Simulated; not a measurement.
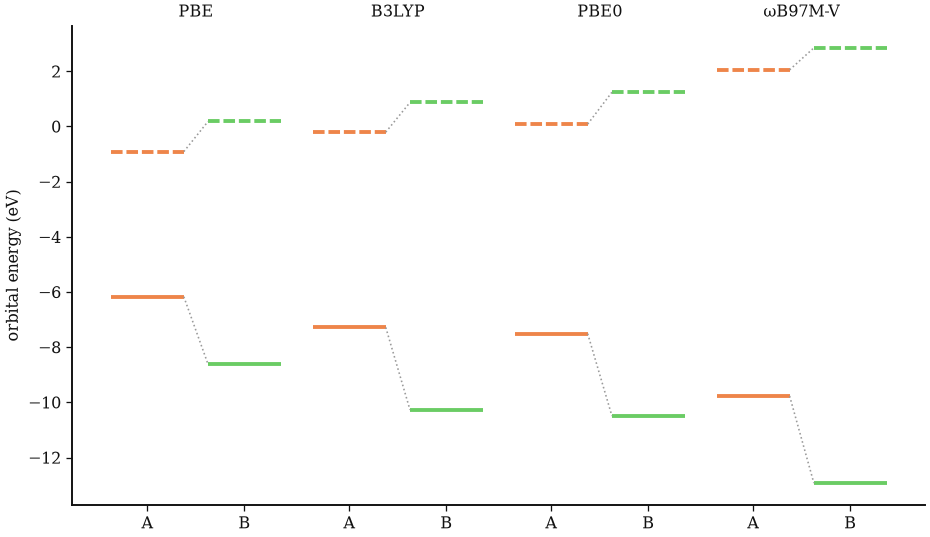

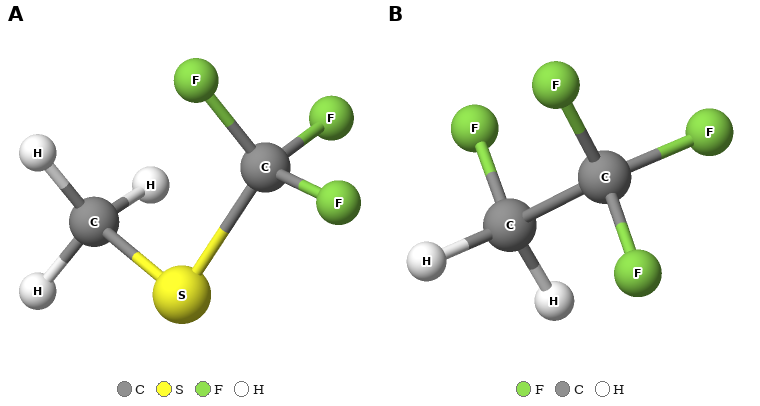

One change: A, C₂H₃F₃S (SMILES CSC(F)(F)F), becomes B, C₂H₂F₄ (SMILES FCC(F)(F)F). CH₃S (bound through S) on C is replaced by CH₂F (bound through C). HOMO (solid) and LUMO (dashed) computed in def2-TZVPP at PBE0-D4/def2-TZVP geometries, both minima by their frequencies, gas phase. Empty levels above zero depend strongly on the basis.

Q: What does the change do to HOMO and LUMO?

A: PBE: the HOMO falls by 2.45 eV, the LUMO rises by 1.09 eV, and the separation goes from 5.26 to 8.81 eV. B3LYP: the HOMO falls by 2.99 eV, the LUMO rises by 1.08 eV, and the separation goes from 7.08 to 11.15 eV. PBE0: the HOMO falls by 2.98 eV, the LUMO rises by 1.15 eV, and the separation goes from 7.60 to 11.74 eV. ωB97M-V: the HOMO falls by 3.15 eV, the LUMO rises by 0.80 eV, and the separation goes from 11.83 to 15.78 eV.

Q: Do the functionals agree on the effect?

A: They agree on the direction for both levels; the HOMO shift lies between −3.15 and −2.45 eV and the LUMO shift between 0.80 and 1.15 eV, while the separations themselves differ by up to 7.0 eV between functionals.
